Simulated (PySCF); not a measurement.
Saddle-point search of GeH$_{4}$S (part 1 of 4)

The run: saddle-point search of GeH$_{4}$S (Ge(SH)H3), SMILES [H][Ge]([H])([H])[SH]. Method and program: X3LYP/LANL2DZ, RKS, dispersion D4, core potentials lanl2dz (PySCF 2.14.0).

Figures and captions count atoms from 1; the log counts them from 0 in places.

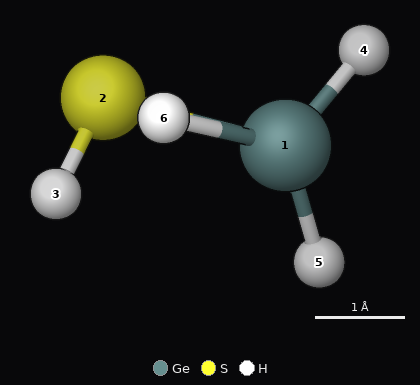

*The structure as given in the input (ball-and-stick view, seen at a tilt; atoms are numbered from 1 in the order of the input). Sticks mark near contacts.*

Input (input.py):
```python
# Ge(SH)H3
from pyscf import gto, dft
from pyscf.geomopt.geometric_solver import kernel as optimise

system = gto.M(
    atom='''
Ge   0.201110  -0.010780  -0.503070
S    0.260440   0.021500   1.690160
H   -1.059390   0.053950   1.826060
H    1.614000  -0.023310  -0.982370
H   -0.508420   1.199120  -1.038330
H   -0.475218  -1.236600   0.630922
''',
    verbose=3,
    basis='lanl2dz',
    spin=0,
    ecp={'Ge': 'lanl2dz', 'S': 'lanl2dz'},
    max_memory=1860,
)

calc0 = dft.RKS(system)
calc0.xc = 'x3lyp'
calc0 = calc0.density_fit()
calc0.disp = 'd4'
converged, mol_eq = optimise(calc0, maxsteps=60, transition=True, hessian=True)
print('converged:', converged)
print(mol_eq.tostring())

calc0.reset(mol_eq)
system = mol_eq
calc0.kernel()
etot = calc0.e_tot
print('E = %.10f Eh' % etot)
```

Machine: 1 thread of Arm Neoverse V2, 24 GiB of memory available, shared host.

Command:
```bash
OMP_NUM_THREADS=1 python input.py
```

The program's output:
```
WARN: Even tempered Gaussians are generated as DF auxbasis for  H Ge S

converged SCF energy = -16.1205719299656

WARN: DFTD4 does not support analytical Hessian, using finite difference.

WARN: Mole.unit (angstrom) is changed to Bohr

#|     Arguments passed to driver run_optimizer():      |#
customengine              <pyscf.geomopt.geometric_solver.PySCFEngine object>
maxiter                   60
transition                True
----------------------------------------------------------
 Transition state optimization requested.
Custom engine selected.
Requested bond order-based connectivity but it is not available in the current engine
Bonds will be generated from interatomic distances less than 1.20 times sum of covalent radii
18 internal coordinates being used (instead of 18 Cartesians)
Internal coordinate system (atoms numbered from 1):
Distance 1-2
Distance 1-4
Distance 1-5
Distance 1-6
Distance 2-3
Angle 2-1-4
Angle 2-1-5
Angle 2-1-6
Angle 4-1-6
Angle 5-1-6
Angle 1-2-3
Out-of-Plane 1-4-5-6
Dihedral 4-1-2-3
Dihedral 5-1-2-3
Dihedral 6-1-2-3
Translation-X 1-6
Translation-Y 1-6
Translation-Z 1-6
Rotation-A 1-6
Rotation-B 1-6
Rotation-C 1-6
<class 'geometric.internal.Distance'> : 5
<class 'geometric.internal.Angle'> : 6
<class 'geometric.internal.OutOfPlane'> : 1
<class 'geometric.internal.Dihedral'> : 3
<class 'geometric.internal.TranslationX'> : 1
<class 'geometric.internal.TranslationY'> : 1
<class 'geometric.internal.TranslationZ'> : 1
<class 'geometric.internal.RotationA'> : 1
<class 'geometric.internal.RotationB'> : 1
<class 'geometric.internal.RotationC'> : 1
> ===== Optimization Info: ====
> Job type: Transition state optimization
> Maximum number of optimization cycles: 60
> Initial / maximum trust radius (Angstrom): 0.010 / 0.030
> Convergence Criteria:
> Will converge when all 5 criteria are reached:
>  |Delta-E| < 1.00e-06
>  RMS-Grad  < 3.00e-04
>  Max-Grad  < 4.50e-04
>  RMS-Disp  < 1.20e-03
>  Max-Disp  < 1.80e-03
> === End Optimization Info ===

Geometry optimization cycle 1
Cartesian coordinates (Angstrom)
 Atom        New coordinates             dX        dY        dZ
  Ge   0.201110  -0.010780  -0.503070    0.000000  0.000000  0.000000
   S   0.260440   0.021500   1.690160    0.000000  0.000000  0.000000
   H  -1.059390   0.053950   1.826060    0.000000 -0.000000  0.000000
   H   1.614000  -0.023310  -0.982370    0.000000  0.000000  0.000000
   H  -0.508420   1.199120  -1.038330    0.000000  0.000000  0.000000
   H  -0.475218  -1.236600   0.630922    0.000000  0.000000  0.000000

WARN: Mole.unit (angstrom) is changed to Bohr

WARN: Even tempered Gaussians are generated as DF auxbasis for  H Ge S

converged SCF energy = -16.1205719299618
--------------- DFRKS_Scanner gradients ---------------
         x                y                z
0 Ge     0.0318192815     0.0429948469     0.0362613865
1 S    -0.0427928014    -0.0362425231    -0.0984703021
2 H     0.0246485537    -0.0058726428    -0.0091223430
3 H    -0.0171189432     0.0046350083     0.0023091287
4 H     0.0081409299    -0.0151238678     0.0049315381
5 H    -0.0046944594     0.0096066644     0.0640912521
----------------------------------------------
cycle 1: E = -16.12057193  dE = -16.1206  norm(grad) = 0.150345
>> Using Hessian data provided via params...
>> Initial Cartesian Hessian Eigenvalues
Hessian Eigenvalues:  -9.261e-02 -2.697e-02 -1.410e-02 -4.618e-03 -3.438e-03 -5.446e-05 -4.137e-05
-3.390e-05  7.728e-03  2.722e-02  3.172e-02  4.119e-02    .....    4.753e-01  4.994e-01  5.975e-01

== Summary of harmonic free energy analysis ==
Note: Rotational symmetry is set to 1 regardless of true symmetry
2 Imaginary Frequencies (cm^-1): 1001.858i 295.163i
Note: Free energy does not include contribution from imaginary mode(s)

Free energy contributions calculated at @ 300.00 K:
Zero-point vibrational energy:                                   18.0889 kcal/mol
H   (Trans + Rot + Vib = Tot):   1.4904 +   0.8942 +   0.6281 =   3.0127 kcal/mol
S   (Trans + Rot + Vib = Tot):  40.0244 +  23.1019 +   2.8861 =  66.0124 cal/mol/K
TS  (Trans + Rot + Vib = Tot):  12.0073 +   6.9306 +   0.8658 =  19.8037 kcal/mol

Ground State Electronic Energy    : E0                        =   -16.12057193 au (    -10115.8116 kcal/mol)
Free Energy Correction (Harmonic) : ZPVE + [H-TS]_T,R,V       =     0.00206834 au (         1.2979 kcal/mol)
Gibbs Free Energy (Harmonic)      : E0 + ZPVE + [H-TS]_T,R,V  =   -16.11850359 au (    -10114.5137 kcal/mol)

Step    0 : Gradient = 6.138e-02/1.133e-01 (rms/max) Energy = -16.1205719300
Hessian Eigenvalues:  -1.276e-01 -4.141e-04 -3.630e-04 -2.195e-04 -1.036e-04 -5.421e-05 -5.335e-06
 8.266e-03  3.491e-02  4.899e-02  9.526e-02  1.189e-01    .....    2.103e-01  3.026e-01  3.616e-01

Geometry optimization cycle 2
Cartesian coordinates (Angstrom)
 Atom        New coordinates             dX        dY        dZ
  Ge   0.197542  -0.016437  -0.514128   -0.003568 -0.005657 -0.011058
   S   0.256267   0.021915   1.692205   -0.004173  0.000415  0.002045
   H  -1.065046   0.061983   1.835055   -0.005656  0.008033  0.008995
   H   1.615788  -0.023129  -0.983932    0.001788  0.000181 -0.001562
   H  -0.505693   1.205661  -1.035680    0.002727  0.006541  0.002650
   H  -0.466449  -1.246274   0.629762    0.008769 -0.009674 -0.001160

WARN: Even tempered Gaussians are generated as DF auxbasis for  H Ge S

converged SCF energy = -16.1230836549481
--------------- DFRKS_Scanner gradients ---------------
         x                y                z
0 Ge     0.0310327473     0.0421213260     0.0330587663
1 S    -0.0406282461    -0.0342626119    -0.0934025174
2 H     0.0233747415    -0.0057603668    -0.0082860853
3 H    -0.0166425487     0.0042771922     0.0019500267
4 H     0.0078570410    -0.0144288911     0.0048339675
5 H    -0.0049908942     0.0080513438     0.0618467075
----------------------------------------------
cycle 2: E = -16.1230836549  dE = -0.00251172  norm(grad) = 0.143297
Step    1 : Displace = 1.001e-02/1.335e-02 (rms/max) Trust = 1.000e-02 (=) Grad = 5.850e-02/1.075e-01 (rms/max) E (change) = -16.1230836549 (-2.512e-03) Quality = 1.000
Hessian Eigenvalues:  -1.268e-01 -4.141e-04 -3.634e-04 -2.196e-04 -1.038e-04 -5.424e-05 -5.340e-06
 8.260e-03  3.495e-02  4.903e-02  9.526e-02  1.189e-01    .....    2.103e-01  3.026e-01  3.583e-01

Geometry optimization cycle 3
Cartesian coordinates (Angstrom)
 Atom        New coordinates             dX        dY        dZ
  Ge   0.192233  -0.024527  -0.529912   -0.005309 -0.008090 -0.015784
   S   0.250310   0.022216   1.695192   -0.005957  0.000301  0.002987
   H  -1.073010   0.073358   1.847679   -0.007964  0.011375  0.012624
   H   1.618045  -0.022733  -0.986054    0.002257  0.000396 -0.002121
   H  -0.501536   1.214759  -1.031954    0.004157  0.009098  0.003726
   H  -0.453743  -1.259556   0.628189    0.012706 -0.013282 -0.001573

WARN: Even tempered Gaussians are generated as DF auxbasis for  H Ge S

converged SCF energy = -16.1263741788287
--------------- DFRKS_Scanner gradients ---------------
         x                y                z
0 Ge     0.0298408645     0.0408023308     0.0289084613
1 S    -0.0376263164    -0.0314490553    -0.0865614829
2 H     0.0215824393    -0.0055827468    -0.0071703754
3 H    -0.0159639749     0.0037812129     0.0014570690
4 H     0.0074785205    -0.0134524213     0.0046951817
5 H    -0.0053083630     0.0058994241     0.0586721956
----------------------------------------------
cycle 3: E = -16.1263741788  dE = -0.00329052  norm(grad) = 0.133689
Step    2 : Displace = 1.416e-02/1.881e-02 (rms/max) Trust = 1.414e-02 (+) Grad = 5.458e-02/9.949e-02 (rms/max) E (change) = -16.1263741788 (-3.291e-03) Quality = 0.998
Hessian Eigenvalues:  -1.250e-01 -4.141e-04 -3.634e-04 -2.196e-04 -1.038e-04 -5.424e-05 -5.341e-06
 8.248e-03  3.504e-02  4.912e-02  9.528e-02  1.189e-01    .....    2.102e-01  3.026e-01  3.508e-01

Geometry optimization cycle 4
Cartesian coordinates (Angstrom)
 Atom        New coordinates             dX        dY        dZ
  Ge   0.184195  -0.036137  -0.552607   -0.008038 -0.011611 -0.022695
   S   0.241745   0.021896   1.699778   -0.008564 -0.000320  0.004586
   H  -1.084194   0.089296   1.865642   -0.011184  0.015939  0.017962
   H   1.620737  -0.021808  -0.988887    0.002691  0.000925 -0.002833
   H  -0.495029   1.227230  -1.027110    0.006507  0.012471  0.004844
   H  -0.435310  -1.277252   0.626126    0.018433 -0.017696 -0.002062

WARN: Even tempered Gaussians are generated as DF auxbasis for  H Ge S

converged SCF energy = -16.1305487550543
--------------- DFRKS_Scanner gradients ---------------
         x                y                z
0 Ge     0.0279970523     0.0387604497     0.0237344018
1 S    -0.0335085146    -0.0274594231    -0.0774539574
2 H     0.0190791652    -0.0052933271    -0.0057169232
3 H    -0.0149823356     0.0031097441     0.0007833692
4 H     0.0069860050    -0.0120824374     0.0044795945
5 H    -0.0055682083     0.0029645934     0.0541747594
----------------------------------------------
cycle 4: E = -16.1305487551  dE = -0.00417458  norm(grad) = 0.120725
Step    3 : Displace = 2.002e-02/2.668e-02 (rms/max) Trust = 2.000e-02 (+) Grad = 4.929e-02/8.875e-02 (rms/max) E (change) = -16.1305487551 (-4.175e-03) Quality = 0.996
Hessian Eigenvalues:  -1.227e-01 -4.141e-04 -3.635e-04 -2.196e-04 -1.038e-04 -5.424e-05 -5.341e-06
 8.238e-03  3.515e-02  4.926e-02  9.530e-02  1.189e-01    .....    2.101e-01  3.026e-01  3.414e-01

Geometry optimization cycle 5
Cartesian coordinates (Angstrom)
 Atom        New coordinates             dX        dY        dZ
  Ge   0.170218  -0.054670  -0.589054   -0.013977 -0.018533 -0.036447
   S   0.228166   0.019033   1.707888   -0.013580 -0.002863  0.008110
   H  -1.101317   0.113417   1.893693   -0.017123  0.024121  0.028051
   H   1.623709  -0.019597  -0.992553    0.002973  0.002211 -0.003666
   H  -0.483579   1.245668  -1.020920    0.011450  0.018437  0.006190
   H  -0.405291  -1.301089   0.623575    0.030020 -0.023836 -0.002552

WARN: Even tempered Gaussians are generated as DF auxbasis for  H Ge S

converged SCF energy = -16.1360163074518
--------------- DFRKS_Scanner gradients ---------------
         x                y                z
0 Ge     0.0247161066     0.0351611441     0.0173327549
1 S    -0.0273694175    -0.0212928081    -0.0645241219
2 H     0.0152714434    -0.0047518207    -0.0037526324
3 H    -0.0133737371     0.0021413899    -0.0001966432
4 H     0.0063008619    -0.0099933606     0.0040641505
5 H    -0.0055431434    -0.0012643791     0.0470778702
----------------------------------------------
cycle 5: E = -16.1360163075  dE = -0.00546755  norm(grad) = 0.101841
Step    4 : Displace = 3.109e-02/4.314e-02 (rms/max) Trust = 2.828e-02 (+) Grad = 4.158e-02/7.325e-02 (rms/max) E (change) = -16.1360163075 (-5.468e-03) Quality = 0.989
Hessian Eigenvalues:  -1.203e-01 -4.141e-04 -3.635e-04 -2.196e-04 -1.038e-04 -5.424e-05 -5.341e-06
 8.244e-03  3.529e-02  4.950e-02  9.535e-02  1.186e-01    .....    2.099e-01  3.027e-01  3.302e-01

Geometry optimization cycle 6
Cartesian coordinates (Angstrom)
 Atom        New coordinates             dX        dY        dZ
  Ge   0.153898  -0.074535  -0.628742   -0.016320 -0.019864 -0.039688
   S   0.213890   0.012344   1.718391   -0.014275 -0.006689  0.010503
   H  -1.118422   0.136592   1.924233   -0.017105  0.023175  0.030540
   H   1.625416  -0.015922  -0.995156    0.001707  0.003675 -0.002603
   H  -0.469996   1.263104  -1.017972    0.013582  0.017436  0.002948
   H  -0.373107  -1.319290   0.621548    0.032184 -0.018201 -0.002027

WARN: Even tempered Gaussians are generated as DF auxbasis for  H Ge S

converged SCF energy = -16.1406588486419
--------------- DFRKS_Scanner gradients ---------------
         x                y                z
0 Ge     0.0208078650     0.0308887198     0.0125644056
1 S    -0.0213725504    -0.0150885540    -0.0524005039
2 H     0.0114736224    -0.0040381846    -0.0020415293
3 H    -0.0115514824     0.0012928918    -0.0011091579
4 H     0.0056895880    -0.0078779479     0.0034670440
5 H    -0.0050463291    -0.0051760385     0.0395210038
----------------------------------------------
cycle 6: E = -16.1406588486  dE = -0.00464254  norm(grad) = 0.083572
Step    5 : Displace = 3.227e-02/4.721e-02 (rms/max) Trust = 3.000e-02 (+) Grad = 3.412e-02/5.857e-02 (rms/max) E (change) = -16.1406588486 (-4.643e-03) Quality = 0.982
Hessian Eigenvalues:  -1.183e-01 -4.141e-04 -3.635e-04 -2.196e-04 -1.038e-04 -5.424e-05 -5.341e-06
 8.288e-03  3.534e-02  4.982e-02  9.543e-02  1.181e-01    .....    2.097e-01  3.027e-01  3.206e-01

Geometry optimization cycle 7
Cartesian coordinates (Angstrom)
 Atom        New coordinates             dX        dY        dZ
  Ge   0.136882  -0.093978  -0.668685   -0.017017 -0.019443 -0.039943
   S   0.200618   0.001040   1.731441   -0.013273 -0.011304  0.013050
   H  -1.133465   0.154931   1.955434   -0.015043  0.018339  0.031201
   H   1.626125  -0.010968  -0.995842    0.000709  0.004953 -0.000686
   H  -0.456152   1.277407  -1.020774    0.013844  0.014303 -0.002803
   H  -0.342530  -1.326579   0.620422    0.030577 -0.007289 -0.001126

WARN: Even tempered Gaussians are generated as DF auxbasis for  H Ge S

converged SCF energy = -16.1443810147431
--------------- DFRKS_Scanner gradients ---------------
         x                y                z
0 Ge     0.0166656181     0.0263048142     0.0097605497
1 S    -0.0160563584    -0.0095798103    -0.0419020506
2 H     0.0080861938    -0.0032285024    -0.0007155353
3 H    -0.0096075088     0.0006669340    -0.0018419323
4 H     0.0051410167    -0.0059465933     0.0026499268
5 H    -0.0042288207    -0.0082157755     0.0320500327
----------------------------------------------
cycle 7: E = -16.1443810147  dE = -0.00372217  norm(grad) = 0.067262
Step    6 : Displace = 3.080e-02/4.750e-02 (rms/max) Trust = 3.000e-02 (=) Grad = 2.746e-02/4.588e-02 (rms/max) E (change) = -16.1443810147 (-3.722e-03) Quality = 0.979
Hessian Eigenvalues:  -1.177e-01 -4.140e-04 -3.635e-04 -2.196e-04 -1.038e-04 -5.424e-05 -5.342e-06
 8.376e-03  3.530e-02  5.015e-02  9.554e-02  1.169e-01    .....    2.095e-01  3.026e-01  3.159e-01

Geometry optimization cycle 8
Cartesian coordinates (Angstrom)
 Atom        New coordinates             dX        dY        dZ
  Ge   0.120330  -0.112361  -0.707561   -0.016552 -0.018383 -0.038876
   S   0.189471  -0.015353   1.747168   -0.011146 -0.016394  0.015727
   H  -1.145504   0.166170   1.985765   -0.012039  0.011239  0.030331
   H   1.626422  -0.005370  -0.993971    0.000297  0.005598  0.001871
   H  -0.443967   1.287748  -1.030206    0.012185  0.010341 -0.009432
   H  -0.315472  -1.319347   0.620528    0.027059  0.007232  0.000106

WARN: Even tempered Gaussians are generated as DF auxbasis for  H Ge S

converged SCF energy = -16.1475163124571
```

The PySCF run behind this (6 atoms in its input) took 44 s of wall time on one thread of Arm Neoverse V2. The machine was shared, so the time is rough.
